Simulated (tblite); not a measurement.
**C₅H₈O₄Si: geometry relaxation (part 1 of 2)**

- system: C₅H₈O₄Si
- method: GFN2-xTB geometry optimisation, gas phase (tblite 0.8.0)

It belongs to a series of runs on one base structure; here: constitutional isomer.

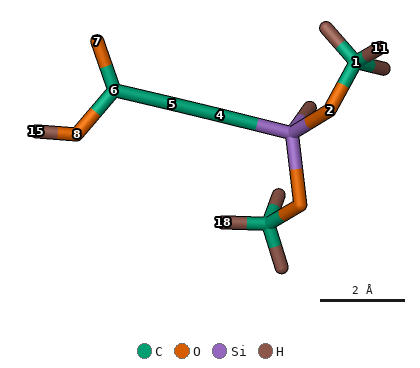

*The starting structure (stick view, seen at a tilt; atoms are numbered from 1 in the order of the input).*

## The input
```
{"job": {"kind": "relax", "xc": "GFN2-xTB", "basis": "xTB"}, "charge": 0, "multiplicity": 1}
C     -2.700200    -1.555900     0.548700
O     -1.843300    -0.738500     1.235200
Si    -1.059300     0.298400     0.127900
C      0.609100    -0.364200    -0.143400
C      1.733200    -0.814000    -0.293800
C      3.061000    -1.326200    -0.490800
O      3.290100    -2.463000    -0.971700
O      4.137500    -0.504500    -0.111700
O     -0.982400     1.849800     0.901700
C     -0.304200     2.693900     0.010200
H     -3.200100    -2.227600     1.295200
H     -3.448900    -0.955100    -0.008700
H     -2.161700    -2.244200    -0.120800
H     -1.757100     0.379400    -1.156300
H      5.092200    -0.726400    -0.187400
H     -0.482000     3.743100     0.344600
H     -0.781800     2.498400    -0.979200
H      0.789200     2.462900    -0.011400
```

The first line tells a small driver script what to run in tblite; the rest is the geometry in Å.

Run on 1 CPU thread, shared host.

Launch command:
```bash
OMP_NUM_THREADS=1 python <driver script> task.json out
```

## Output
```
step      E/eV     max force
  0    -891.27671    4.283
  1    -891.74197    4.688
  2    -891.94765    3.482
  3    -892.05508    2.067
  4    -892.14440    0.794
  5    -892.21595    0.984
  6    -892.26891    0.553
  7    -892.28469    0.314
  8    -892.30411    0.309
  9    -892.32322    0.460
 10    -892.34519    0.446
 11    -892.36242    0.290
 12    -892.37754    0.302
 13    -892.39497    0.379
 14    -892.42146    0.467
 15    -892.45196    0.472
 16    -892.47232    0.354
 17    -892.48820    0.315
 18    -892.50182    0.321
 19    -892.51362    0.288
 20    -892.52527    0.315
 21    -892.53434    0.254
 22    -892.54246    0.224
 23    -892.55072    0.277
 24    -892.55937    0.255
 25    -892.56702    0.177
 26    -892.57358    0.159
 27    -892.58013    0.207
 28    -892.58592    0.222
 29    -892.58853    0.190
 30    -892.59297    0.144
 31    -892.59529    0.107
 32    -892.59768    0.078
 33    -892.59894    0.081
 34    -892.59985    0.067
 35    -892.60044    0.053
 36    -892.60117    0.061
 37    -892.60201    0.064
 38    -892.60289    0.075
 39    -892.60368    0.068
 40    -892.60445    0.062
 41    -892.60527    0.060
 42    -892.60604    0.053
 43    -892.60667    0.060
 44    -892.60720    0.054
 45    -892.60780    0.062
 46    -892.60859    0.080
 47    -892.60958    0.097
 48    -892.61070    0.116
 49    -892.61183    0.094
 50    -892.61288    0.084
 51    -892.61379    0.073
 52    -892.61461    0.068
 53    -892.61536    0.070
 54    -892.61602    0.065
 55    -892.61664    0.061
 56    -892.61728    0.062
 57    -892.61798    0.094
 58    -892.61872    0.092
 59    -892.61946    0.071
 60    -892.62016    0.067
 61    -892.62081    0.061
 62    -892.62135    0.085
 63    -892.62180    0.066
 64    -892.62215    0.032
 65    -892.62236    0.026
 66    -892.62254    0.027
 67    -892.62269    0.033
 68    -892.62287    0.030
 69    -892.62311    0.032
 70    -892.62341    0.037
 71    -892.62373    0.041
 72    -892.62403    0.042
 73    -892.62435    0.034
 74    -892.62472    0.038
 75    -892.62509    0.049
 76    -892.62543    0.056
 77    -892.62580    0.055
 78    -892.62625    0.044
 79    -892.62673    0.041
 80    -892.62708    0.060
 81    -892.62724    0.027
 82    -892.62738    0.029
 83    -892.62748    0.022
 84    -892.62760    0.018
 85    -892.62767    0.022
 86    -892.62781    0.034
 87    -892.62797    0.038
 88    -892.62817    0.036
 89    -892.62834    0.029
 90    -892.62848    0.029
 91    -892.62865    0.030
 92    -892.62888    0.031
 93    -892.62910    0.028
 94    -892.62927    0.030
 95    -892.62944    0.030
 96    -892.62967    0.032
 97    -892.62993    0.042
 98    -892.63015    0.039
 99    -892.63033    0.027
100    -892.63046    0.023
101    -892.63054    0.025
102    -892.63071    0.030
103    -892.63088    0.038
104    -892.63109    0.041
105    -892.63133    0.070
106    -892.63154    0.120
107    -892.63185    0.063
108    -892.63209    0.060
109    -892.63229    0.029
110    -892.63243    0.049
111    -892.63270    0.085
112    -892.63323    0.099
113    -892.63379    0.062
114    -892.63365    0.136
115    -892.63377    0.094
116    -892.63447    0.030
117    -892.63466    0.040
118    -892.63501    0.053
119    -892.63520    0.039
120    -892.63550    0.038
121    -892.63566    0.041
122    -892.63593    0.036
123    -892.63622    0.043
124    -892.63652    0.046
125    -892.63680    0.036
126    -892.63702    0.033
127    -892.63715    0.023
128    -892.63723    0.026
129    -892.63729    0.021
130    -892.63733    0.018
131    -892.63736    0.012
132    -892.63738    0.009
```

## Trajectory as extended XYZ (Å, eV, eV/Å), 12 of the 133 frames kept, from step=0 to step=132
```
18
Properties=species:S:1:pos:R:3:forces:R:3 step=0 energy=-891.27671
C    -2.7002   -1.5559    0.5487   -1.2900  -1.5520   0.3410
O    -1.8433   -0.7385    1.2352    1.4630   2.0630  -1.4470
Si   -1.0593    0.2984    0.1279   -1.6560   1.0660   3.1240
C     0.6091   -0.3642   -0.1434    2.1940  -0.8790  -0.3820
C     1.7332   -0.8140   -0.2938   -0.2320   0.7550   0.2460
C     3.0610   -1.3262   -0.4908    3.0330  -2.8390  -1.0400
O     3.2901   -2.4630   -0.9717   -0.8510   3.2740   1.3420
O     4.1375   -0.5045   -0.1117   -1.9110   0.0900  -0.0440
O    -0.9824    1.8498    0.9017    0.1710  -2.5480  -1.3090
C    -0.3042    2.6939    0.0102   -0.2360   0.5670  -0.1690
H    -3.2001   -2.2276    1.2952    0.0970   0.6560  -0.4820
H    -3.4489   -0.9551   -0.0087    0.2210  -0.7030   0.2450
H    -2.1617   -2.2442   -0.1208   -0.1650   0.3060  -0.1190
H    -1.7571    0.3794   -1.1563    0.0260   0.0940   0.1070
H     5.0922   -0.7264   -0.1874   -1.1510  -0.7510  -0.3370
H    -0.4820    3.7431    0.3446    0.2310  -0.7090  -0.3310
H    -0.7818    2.4984   -0.9792    0.8870   0.8550   0.3360
H     0.7892    2.4629   -0.0114   -0.8310   0.2550  -0.0840
18
Properties=species:S:1:pos:R:3:forces:R:3 step=12 energy=-892.37754
C    -2.7546   -1.6171    0.5743   -0.0160  -0.1070   0.0980
O    -1.8958   -0.6708    1.1499   -0.0740   0.2360  -0.1730
Si   -1.0568    0.2808    0.1558    0.1050  -0.0070  -0.2200
C     0.6594   -0.3977   -0.1283    0.0450  -0.1500  -0.0270
C     1.7832   -0.8038   -0.3022    0.0690   0.1450   0.0730
C     3.1193   -1.3066   -0.4876   -0.0350   0.0140   0.0360
O     3.3822   -2.3890   -0.9392   -0.0370  -0.2110  -0.1090
O     4.0690   -0.4453   -0.0947   -0.0560  -0.0700  -0.0500
O    -0.9391    1.7664    0.7689   -0.1100  -0.0980   0.0750
C    -0.2883    2.7364   -0.0022   -0.0700   0.0060   0.1060
H    -3.1842   -2.1956    1.3857   -0.0980  -0.0850   0.0530
H    -3.5475   -1.1302   -0.0029    0.0570  -0.0920   0.1300
H    -2.1983   -2.2765   -0.0942   -0.0480  -0.0650   0.0400
H    -1.6960    0.3882   -1.1543   -0.0210  -0.0730  -0.1760
H     4.9257   -0.8765   -0.2495    0.0670   0.1560   0.0700
H    -0.5164    3.6962    0.4555    0.1840   0.0990  -0.0610
H    -0.6562    2.7149   -1.0337    0.0940   0.1210   0.1180
H     0.7857    2.5326   -0.0129   -0.0560   0.1810   0.0170
18
Properties=species:S:1:pos:R:3:forces:R:3 step=24 energy=-892.55937
C    -2.8197   -1.6784    0.6548    0.1140   0.0330   0.0140
O    -2.0696   -0.5232    0.9033   -0.0270   0.1250  -0.0090
Si   -1.0695    0.2637   -0.0879    0.0840  -0.0680  -0.0240
C     0.6377   -0.5108   -0.1819    0.0340   0.0470  -0.0090
C     1.7979   -0.8339   -0.2888   -0.0540  -0.0240  -0.0090
C     3.1326   -1.3420   -0.4861   -0.0510   0.0750  -0.0230
O     3.3790   -2.4193   -0.9613    0.0760  -0.0270   0.0350
O     4.0717   -0.4622   -0.1041   -0.0370  -0.0520   0.0310
O    -0.9399    1.7369    0.5567   -0.2230  -0.0850   0.0900
C    -0.2498    2.8440    0.0648   -0.0140  -0.0620   0.0320
H    -3.0932   -2.1200    1.6133    0.0000   0.0500   0.0320
H    -3.7311   -1.4494    0.0939    0.0790   0.1050   0.0540
H    -2.2451   -2.4069    0.0837    0.0720  -0.0480  -0.0270
H    -1.5657    0.2919   -1.4578   -0.0290   0.0210  -0.1880
H     4.9598   -0.8301   -0.2399   -0.0630  -0.0140  -0.0280
H    -0.4949    3.7022    0.6855   -0.0620   0.0560   0.1180
H    -0.5350    3.0662   -0.9647    0.0020  -0.0600  -0.0510
H     0.8261    2.6775    0.1049    0.1000  -0.0720  -0.0380
18
Properties=species:S:1:pos:R:3:forces:R:3 step=36 energy=-892.60117
C    -2.7823   -1.6502    0.6869    0.0100  -0.0460  -0.0150
O    -2.0947   -0.4477    0.8010    0.0020   0.0270   0.0400
Si   -1.0766    0.2695   -0.2113   -0.0230   0.0390   0.0050
C     0.6320   -0.4940   -0.2370   -0.0190  -0.0020  -0.0150
C     1.7772   -0.8699   -0.3093    0.0220  -0.0130  -0.0310
C     3.1181   -1.3645   -0.4802    0.0170  -0.0140  -0.0070
O     3.4012   -2.4376   -0.9455   -0.0210  -0.0230   0.0100
O     4.0357   -0.4700   -0.0845   -0.0030   0.0290  -0.0110
O    -1.0318    1.7205    0.4854   -0.0110   0.0420  -0.0310
C    -0.2722    2.8244    0.1082    0.0140   0.0220   0.0070
H    -3.0071   -2.0123    1.6902   -0.0110   0.0020   0.0290
H    -3.7178   -1.4949    0.1446   -0.0110  -0.0150  -0.0130
H    -2.1925   -2.4016    0.1614    0.0320  -0.0460  -0.0250
H    -1.5010    0.2812   -1.6153   -0.0120   0.0180   0.0340
H     4.9260   -0.8191   -0.2475    0.0030  -0.0070   0.0330
H    -0.5105    3.6446    0.7866    0.0000  -0.0110  -0.0090
H    -0.5095    3.1228   -0.9162    0.0350   0.0170   0.0180
H     0.7970    2.6050    0.1711   -0.0230  -0.0200  -0.0200
18
Properties=species:S:1:pos:R:3:forces:R:3 step=48 energy=-892.61070
C    -2.7477   -1.6677    0.6921    0.0290  -0.0170   0.0050
O    -2.0799   -0.4520    0.8114   -0.0140   0.0020   0.0200
Si   -1.0974    0.2936   -0.2174    0.0020  -0.0090   0.0040
C     0.6201   -0.4592   -0.2717   -0.0120   0.0140  -0.0330
C     1.7553   -0.8606   -0.3724   -0.0420   0.0400  -0.0080
C     3.0961   -1.3730   -0.4988   -0.0390  -0.0250   0.1060
O     3.3794   -2.4733   -0.8940    0.0230   0.0460  -0.0130
O     4.0035   -0.4654   -0.1050   -0.0050  -0.0120  -0.0340
O    -1.0838    1.7587    0.4518    0.0580  -0.0020  -0.0190
C    -0.2653    2.8329    0.1092    0.0120   0.0060   0.0040
H    -2.9844   -2.0255    1.6951   -0.0420   0.0350   0.0010
H    -3.6723   -1.5334    0.1242    0.0170  -0.0190   0.0290
H    -2.1347   -2.4172    0.1907    0.0490  -0.0170  -0.0470
H    -1.5476    0.3034   -1.6101   -0.0190  -0.0110  -0.0290
H     4.9002   -0.8256   -0.1883   -0.0100  -0.0250  -0.0120
H    -0.4735    3.6463    0.8049    0.0010   0.0080  -0.0230
H    -0.4664    3.1665   -0.9132   -0.0090  -0.0070   0.0530
H     0.7897    2.5578    0.1799    0.0010  -0.0070  -0.0020
18
Properties=species:S:1:pos:R:3:forces:R:3 step=60 energy=-892.62016
C    -2.6732   -1.6929    0.6996    0.0180   0.0000   0.0020
O    -2.0674   -0.4418    0.7949   -0.0340   0.0010   0.0110
Si   -1.1431    0.3298   -0.2706   -0.0540  -0.0370  -0.0150
C     0.5717   -0.4114   -0.3812   -0.0120   0.0030   0.0350
C     1.7037   -0.8290   -0.4210    0.0070   0.0110  -0.0020
C     3.0358   -1.3693   -0.4764    0.0090  -0.0090   0.0050
O     3.3126   -2.4935   -0.8030   -0.0090  -0.0280  -0.0070
O     3.9530   -0.4608   -0.1117    0.0110  -0.0070   0.0100
O    -1.1062    1.7893    0.4089    0.0190  -0.0460   0.0000
C    -0.2355    2.8384    0.1241    0.0020  -0.0040  -0.0080
H    -2.9376   -2.0190    1.7067    0.0030   0.0200  -0.0090
H    -3.5830   -1.6277    0.0959    0.0480  -0.0160  -0.0030
H    -2.0015   -2.4288    0.2517   -0.0150   0.0170  -0.0060
H    -1.6523    0.3139   -1.6441   -0.0120   0.0500   0.0060
H     4.8366   -0.8597   -0.1437    0.0200   0.0190  -0.0070
H    -0.4170    3.6313    0.8486    0.0030   0.0170   0.0220
H    -0.4099    3.2242   -0.8817   -0.0240   0.0170  -0.0480
H     0.8046    2.5132    0.1912    0.0190  -0.0080   0.0130
```

Timing: the GFN2-xTB geometry optimisation behind this (18 atoms in its input) needed 0.94 s of wall time on one thread of Arm Neoverse V2, with a peak memory of 0.18 GiB. The machine was shared with other jobs, which can slow a run.
